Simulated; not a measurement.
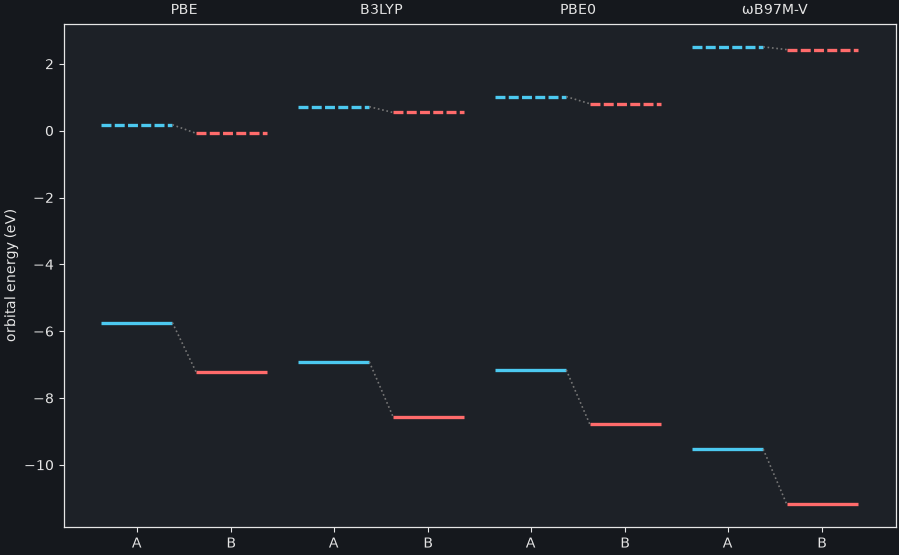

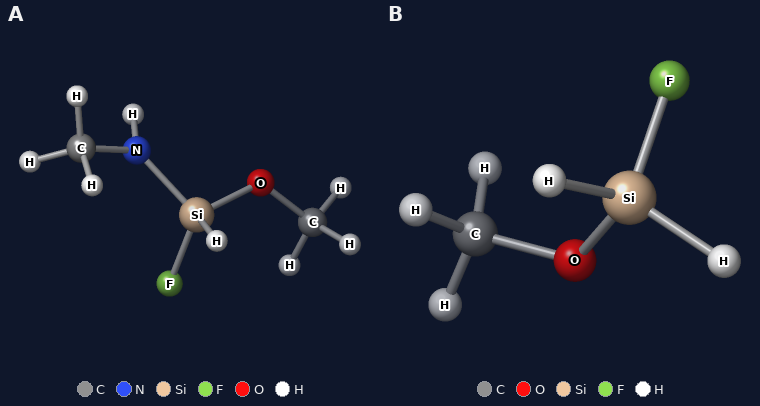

One change: A, C₂H₈FNOSi (SMILES CN[Si@@H](F)OC), becomes B, CH₅FOSi (SMILES CO[SiH2]F). CH₄N (bound through N) on Si is replaced by H. HOMO (solid) and LUMO (dashed) computed in def2-TZVPP at PBE0-D4/def2-TZVP geometries, both minima by their frequencies, gas phase. Empty levels above zero depend strongly on the basis.

Q: What does the change do to HOMO and LUMO?

A: PBE: the HOMO falls by 1.47 eV, the LUMO falls by 0.26 eV, and the separation goes from 5.92 to 7.14 eV. B3LYP: the HOMO falls by 1.64 eV, the LUMO falls by 0.17 eV, and the separation goes from 7.63 to 9.10 eV. PBE0: the HOMO falls by 1.63 eV, the LUMO falls by 0.21 eV, and the separation goes from 8.18 to 9.60 eV. ωB97M-V: the HOMO falls by 1.66 eV, the LUMO falls by 0.08 eV, and the separation goes from 12.04 to 13.61 eV.

Q: Do the functionals agree on the effect?

A: They agree on the direction for both levels; the HOMO shift lies between −1.66 and −1.47 eV and the LUMO shift between −0.26 and −0.08 eV, while the separations themselves differ by up to 6.5 eV between functionals.

Known limits of this run: one conformer of each flexible molecule.
